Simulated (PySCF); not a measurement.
**CCSD(T)/STO-3G run of CHF (SMILES [CH]F)**

Aim: the vertical ionisation energy of CHF at CCSD(T)/STO-3G, from 2 runs. Input form: a Python script.

The results are computed with PySCF 2.14.0.

22 further runs of the same task are left out: 10 that didn't finish, 12 set aside as unsound or not needed.

## Step 1: The structure to begin with

CHF has 3 atoms, charge 0, and is taken as a singlet. SMILES: `[CH]F`. The coordinates come from a GFN2-xTB relaxation.

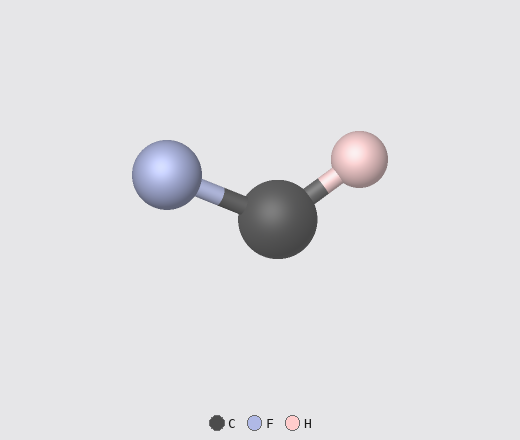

Viewed from a chosen angle; carbon dark grey, fluorine light blue, hydrogen pink.

## Step 2: The energy at CCSD(T)/STO-3G

Input file calc.py:

```python
# [CH]F
from pyscf import gto, cc

system = gto.M(
    atom='''
C   -0.128130  -0.359190  -0.106370
F    0.969610  -0.011280   0.530170
H   -0.841470   0.370470  -0.423800
''',
    spin=0,
    max_memory=1860,
    verbose=4,
    charge=0,
    basis='sto-3g',
)

calc0 = system.RHF()
calc0.conv_tol = 1e-10
calc0.kernel()
if not calc0.converged:
    calc0 = calc0.newton().run(calc0.mo_coeff, calc0.mo_occ)

mycc = cc.CCSD(calc0, frozen=2)
mycc.kernel()
e_t = mycc.ccsd_t()
energy = mycc.e_tot + e_t
print('E = %.10f Eh' % energy)
```

Command:

```console
$ OMP_NUM_THREADS=1 python calc.py
```

Standard output:

```text
PySCF version 2.14.0

[INPUT] num. atoms = 3
[INPUT] num. electrons = 16
[INPUT] charge = 0
[INPUT] spin (= nelec alpha-beta = 2S) = 0
[INPUT] symmetry False subgroup None
[INPUT] Mole.unit = angstrom
[INPUT] Symbol           X                Y                Z      unit          X                Y                Z       unit  Magmom
[INPUT]  1 C     -0.128130000000  -0.359190000000  -0.106370000000 AA   -0.242130608341  -0.678770726683  -0.201010167870 Bohr   0.0
[INPUT]  2 F      0.969610000000  -0.011280000000   0.530170000000 AA    1.832297347640  -0.021316110685   1.001876099461 Bohr   0.0
[INPUT]  3 H     -0.841470000000   0.370470000000  -0.423800000000 AA   -1.590147842038   0.700086837368  -0.800865931591 Bohr   0.0

nuclear repulsion = 26.9760243262819
number of shells = 7
number of NR pGTOs = 33
number of NR cGTOs = 11
basis = sto-3g
ecp = {}

******** <class 'pyscf.scf.hf.RHF'> ********
method = RHF
initial guess = minao
damping factor = 0
level_shift factor = 0
DIIS = <class 'pyscf.scf.diis.CDIIS'>
diis_start_cycle = 1
diis_space = 8
diis_damp = 0
SCF conv_tol = 1e-10
SCF conv_tol_grad = None
SCF max_cycles = 50
direct_scf = True
direct_scf_tol = 1e-13
Set gradient conv threshold to 1e-05
Initial guess from minao.
init E= -135.829037408041
  HOMO = -0.093606170094266  LUMO = 0.0631478710465584  gap/eV = 4.26549
cycle= 1 E= -135.817414673241  delta_E= 0.0116  |g|= 0.304  |ddm|= 2.17
  HOMO = -0.283719944494511  LUMO = 0.204914449248886  gap/eV = 13.29642
cycle= 2 E= -135.853371161002  delta_E= -0.036  |g|= 0.109  |ddm|= 0.582
  HOMO = -0.269746389119981  LUMO = 0.239884906258189  gap/eV = 13.86777
cycle= 3 E= -135.85778528259  delta_E= -0.00441  |g|= 0.0277  |ddm|= 0.149
  HOMO = -0.271579835217478  LUMO = 0.244167720589769  gap/eV = 14.03421
cycle= 4 E= -135.858536658702  delta_E= -0.000751  |g|= 0.00697  |ddm|= 0.111
  HOMO = -0.27175480189914  LUMO = 0.243886373997  gap/eV = 14.03131
cycle= 5 E= -135.858588083969  delta_E= -5.14e-05  |g|= 0.00177  |ddm|= 0.0273
  HOMO = -0.271819998840151  LUMO = 0.244148974469098  gap/eV = 14.04023
cycle= 6 E= -135.858590640674  delta_E= -2.56e-06  |g|= 0.000361  |ddm|= 0.00473
  HOMO = -0.27180985073793  LUMO = 0.244093396769991  gap/eV = 14.03844
cycle= 7 E= -135.858590761925  delta_E= -1.21e-07  |g|= 3.7e-05  |ddm|= 0.00127
  HOMO = -0.271810249049806  LUMO = 0.244102705023426  gap/eV = 14.03871
cycle= 8 E= -135.858590763019  delta_E= -1.09e-09  |g|= 9.67e-06  |ddm|= 0.000137
  HOMO = -0.271810947272261  LUMO = 0.244101456109777  gap/eV = 14.03869
cycle= 9 E= -135.858590763096  delta_E= -7.69e-11  |g|= 1.42e-06  |ddm|= 3.05e-05
  HOMO = -0.271810991121226  LUMO = 0.244101437491136  gap/eV = 14.03869
Extra cycle  E= -135.858590763097  delta_E= -1.22e-12  |g|= 6.22e-07  |ddm|= 2.95e-06
converged SCF energy = -135.858590763097

******** <class 'pyscf.cc.ccsd.CCSD'> ********
CC2 = 0
CCSD nocc = 6, nmo = 9
frozen orbitals 2
max_cycle = 50
direct = 0
conv_tol = 1e-07
conv_tol_normt = 1e-05
diis_space = 6
diis_start_cycle = 0
diis_start_energy_diff = 1e+09
Init t2, MP2 energy = -135.921587458532  E_corr(MP2) -0.06299669543446
Init E_corr(CCSD) = -0.0629966954346339
cycle = 1  E_corr(CCSD) = -0.0724374586855492  dE = -0.00944076325  norm(t1,t2) = 0.0650787
cycle = 2  E_corr(CCSD) = -0.080078798088139  dE = -0.0076413394  norm(t1,t2) = 0.0297548
cycle = 3  E_corr(CCSD) = -0.0826708801221184  dE = -0.00259208203  norm(t1,t2) = 0.0192927
cycle = 4  E_corr(CCSD) = -0.0856047496147999  dE = -0.00293386949  norm(t1,t2) = 0.0108821
cycle = 5  E_corr(CCSD) = -0.0852799041810813  dE = 0.000324845434  norm(t1,t2) = 0.00479204
cycle = 6  E_corr(CCSD) = -0.085489751686489  dE = -0.000209847505  norm(t1,t2) = 0.0019465
cycle = 7  E_corr(CCSD) = -0.0854553553282005  dE = 3.43963583e-05  norm(t1,t2) = 0.000578136
cycle = 8  E_corr(CCSD) = -0.0854444808889149  dE = 1.08744393e-05  norm(t1,t2) = 0.000253742
cycle = 9  E_corr(CCSD) = -0.0854404638816495  dE = 4.01700727e-06  norm(t1,t2) = 0.000104493
cycle = 10  E_corr(CCSD) = -0.0854438338459705  dE = -3.36996432e-06  norm(t1,t2) = 2.39627e-05
cycle = 11  E_corr(CCSD) = -0.0854436372141985  dE = 1.96631772e-07  norm(t1,t2) = 5.35904e-06
cycle = 12  E_corr(CCSD) = -0.085443442359278  dE = 1.94854921e-07  norm(t1,t2) = 2.08118e-06
cycle = 13  E_corr(CCSD) = -0.0854432829022382  dE = 1.5945704e-07  norm(t1,t2) = 6.96349e-07
cycle = 14  E_corr(CCSD) = -0.0854432647637973  dE = 1.81384409e-08  norm(t1,t2) = 2.07344e-07
CCSD converged
E(CCSD) = -135.9440340278609  E_corr = -0.08544326476379732
CCSD(T) correction = -0.00482847544225829
E = -135.9488625033 Eh
```

Wall time 0.91 s (1 thread of Arm Neoverse V1, shared host); peak memory 0.12 GiB.

## Step 3: The doublet cation, same level

Input file geometry.xyz:

```xyz
3

C     -0.128130    -0.359190    -0.106370
F      0.969610    -0.011280     0.530170
H     -0.841470     0.370470    -0.423800
```

Input file job.py:

```python
from pyscf import gto, cc

mol = gto.M(
    atom='geometry.xyz',
    spin=1,
    max_memory=1860,
    basis='sto-3g',
    verbose=4,
    charge=1,
)

mf = mol.UHF()
mf.conv_tol = 1e-10
mf.kernel()
if not mf.converged:
    mf = mf.newton().run(mf.mo_coeff, mf.mo_occ)

mycc = cc.CCSD(mf, frozen=2)
mycc.kernel()
e_t = mycc.ccsd_t()
e_final = mycc.e_tot + e_t
print('Final energy', e_final)
```

Command:

```console
$ OMP_NUM_THREADS=1 python job.py
```

Standard output:

```text
PySCF version 2.14.0

[INPUT] num. atoms = 3
[INPUT] num. electrons = 15
[INPUT] charge = 1
[INPUT] spin (= nelec alpha-beta = 2S) = 1
[INPUT] symmetry False subgroup None
[INPUT] Mole.unit = angstrom
[INPUT] Symbol           X                Y                Z      unit          X                Y                Z       unit  Magmom
[INPUT]  1 C     -0.128130000000  -0.359190000000  -0.106370000000 AA   -0.242130608341  -0.678770726683  -0.201010167870 Bohr   0.0
[INPUT]  2 F      0.969610000000  -0.011280000000   0.530170000000 AA    1.832297347640  -0.021316110685   1.001876099461 Bohr   0.0
[INPUT]  3 H     -0.841470000000   0.370470000000  -0.423800000000 AA   -1.590147842038   0.700086837368  -0.800865931591 Bohr   0.0

nuclear repulsion = 26.9760243262819
number of shells = 7
number of NR pGTOs = 33
number of NR cGTOs = 11
basis = sto-3g
ecp = {}

******** <class 'pyscf.scf.uhf.UHF'> ********
method = UHF
initial guess = minao
damping factor = 0
level_shift factor = 0
DIIS = <class 'pyscf.scf.diis.CDIIS'>
diis_start_cycle = 1
diis_space = 8
diis_damp = 0
SCF conv_tol = 1e-10
SCF conv_tol_grad = None
SCF max_cycles = 50
direct_scf = True
direct_scf_tol = 1e-13
number electrons alpha = 8  beta = 7
Set gradient conv threshold to 1e-05
init E= -135.829037408041
[... the frontier-level lines of each cycle are left out ...]

cycle= 1 E= -135.508865632683  delta_E= 0.32  |g|= 0.345  |ddm|=  1.5
cycle= 2 E= -135.575381273065  delta_E= -0.0665  |g|= 0.222  |ddm|= 0.66
cycle= 3 E= -135.607059607263  delta_E= -0.0317  |g|= 0.0426  |ddm|= 0.247
cycle= 4 E= -135.61045456119  delta_E= -0.00339  |g|= 0.0172  |ddm|= 0.114
cycle= 5 E= -135.611260298982  delta_E= -0.000806  |g|= 0.00682  |ddm|= 0.0622
cycle= 6 E= -135.611403692016  delta_E= -0.000143  |g|= 0.00354  |ddm|= 0.0253
cycle= 7 E= -135.611460864054  delta_E= -5.72e-05  |g|= 0.00216  |ddm|= 0.0169
cycle= 8 E= -135.611494830414  delta_E= -3.4e-05  |g|= 0.000443  |ddm|= 0.0218
cycle= 9 E= -135.611495805925  delta_E= -9.76e-07  |g|= 0.000161  |ddm|= 0.00327
cycle= 10 E= -135.611495884953  delta_E= -7.9e-08  |g|= 3.88e-05  |ddm|= 0.00088
cycle= 11 E= -135.611495890191  delta_E= -5.24e-09  |g|= 1.61e-05  |ddm|= 0.000244
cycle= 12 E= -135.611495890559  delta_E= -3.67e-10  |g|= 7.88e-06  |ddm|= 3.76e-05
cycle= 13 E= -135.611495890675  delta_E= -1.17e-10  |g|= 3.05e-06  |ddm|= 2.56e-05
cycle= 14 E= -135.611495890696  delta_E= -2.07e-11  |g|= 5.8e-07  |ddm|= 1.26e-05
Extra cycle  E= -135.611495890697  delta_E= -3.98e-13  |g|= 3.34e-07  |ddm|= 1.01e-06
converged SCF energy = -135.611495890697  <S^2> = 0.76460888  2S+1 = 2.0145559

******** <class 'pyscf.cc.uccsd.UCCSD'> ********
CC2 = 0
CCSD nocc = (np.int64(6), np.int64(5)), nmo = (9, 9)
frozen orbitals 2
max_cycle = 50
direct = 0
conv_tol = 1e-07
conv_tol_normt = 1e-06
diis_space = 6
diis_start_cycle = 0
diis_start_energy_diff = 1e+09
Init t2, MP2 energy = -0.0823781511127978
Init E_corr(UCCSD) = -0.0823781511129152
cycle = 1  E_corr(UCCSD) = -0.0849788325005392  dE = -0.00260068139  norm(t1,t2) = 0.123232
cycle = 2  E_corr(UCCSD) = -0.0968360694014867  dE = -0.0118572369  norm(t1,t2) = 0.0419117
cycle = 3  E_corr(UCCSD) = -0.0966296996113236  dE = 0.00020636979  norm(t1,t2) = 0.0330781
cycle = 4  E_corr(UCCSD) = -0.100910048243504  dE = -0.00428034863  norm(t1,t2) = 0.0186582
cycle = 5  E_corr(UCCSD) = -0.100821509774645  dE = 8.85384689e-05  norm(t1,t2) = 0.00454889
cycle = 6  E_corr(UCCSD) = -0.100946154984652  dE = -0.00012464521  norm(t1,t2) = 0.00231599
cycle = 7  E_corr(UCCSD) = -0.101015348314164  dE = -6.91933295e-05  norm(t1,t2) = 0.00135146
cycle = 8  E_corr(UCCSD) = -0.101009443301678  dE = 5.90501249e-06  norm(t1,t2) = 0.00058833
cycle = 9  E_corr(UCCSD) = -0.101023660864292  dE = -1.42175626e-05  norm(t1,t2) = 0.000303809
cycle = 10  E_corr(UCCSD) = -0.101028151341253  dE = -4.49047696e-06  norm(t1,t2) = 0.000118714
cycle = 11  E_corr(UCCSD) = -0.101025343617026  dE = 2.80772423e-06  norm(t1,t2) = 5.3628e-05
cycle = 12  E_corr(UCCSD) = -0.101023765207968  dE = 1.57840906e-06  norm(t1,t2) = 2.3446e-05
cycle = 13  E_corr(UCCSD) = -0.101022909358756  dE = 8.55849213e-07  norm(t1,t2) = 9.25051e-06
cycle = 14  E_corr(UCCSD) = -0.10102301461909  dE = -1.05260335e-07  norm(t1,t2) = 4.29835e-06
cycle = 15  E_corr(UCCSD) = -0.101023122102171  dE = -1.0748308e-07  norm(t1,t2) = 2.48585e-06
cycle = 16  E_corr(UCCSD) = -0.101023143743184  dE = -2.16410131e-08  norm(t1,t2) = 1.15657e-06
cycle = 17  E_corr(UCCSD) = -0.101023126597025  dE = 1.7146159e-08  norm(t1,t2) = 6.89041e-07
UCCSD converged
E(UCCSD) = -135.7125190172935  E_corr = -0.101023126597025
UCCSD(T) correction = -0.00989283231943359
Final energy -135.72241184961297
```

Wall time 0.93 s (1 thread of Arm Neoverse V1, shared host); peak memory 0.12 GiB.

## Step 4: Results

At CCSD(T)/STO-3G, 2 core orbitals frozen:

| quantity | value |
| --- | --- |
| singlet CHF: total energy | -135.94886 Eh |
| singlet CHF: dipole moment (Hartree–Fock density) | 1.51 D |
| singlet CHF: HOMO energy (Hartree–Fock orbitals) | -7.40 eV |
| singlet CHF: LUMO energy (Hartree–Fock orbitals) | 6.64 eV |
| singlet CHF: HOMO–LUMO gap (Hartree–Fock orbitals) | 14.04 eV |
| singlet CHF: correlation energy (2 core orbitals frozen) | -90.3 mEh |
| singlet CHF: (T) correction | -4.83 mEh |
| singlet CHF: T1 diagnostic | 0.024 |
| doublet cation: total energy | -135.72241 Eh |
| doublet cation: HOMO energy (Hartree–Fock orbitals) (highest over α and β) | -22.74 eV |
| doublet cation: LUMO energy (Hartree–Fock orbitals) (lowest over α and β) | -7.20 eV |
| doublet cation: correlation energy (2 core orbitals frozen) | -110.9 mEh |
| doublet cation: (T) correction | -9.89 mEh |
| doublet cation: ⟨S²⟩ of the reference determinant | 0.765 |
| doublet cation: T1 diagnostic | 0.039 |
| vertical ionisation energy (to the doublet cation) | 6.162 eV |

**Reading.** The vertical ionisation energy comes to 6.16 eV (595 kJ/mol). In a minimal basis such a difference can be off by several eV, whatever the method. The T1 diagnostic (singlet CHF) of 0.024 is above the customary mark for such species, so a single reference may not serve. Mulliken charges (singlet CHF) of the mean-field density run from -0.11 on F2 to +0.07 on C1; they depend strongly on the basis. The triples (singlet CHF) make up 5.3 % of the correlation energy. The triples (doublet cation) make up 8.9 % of the correlation energy.
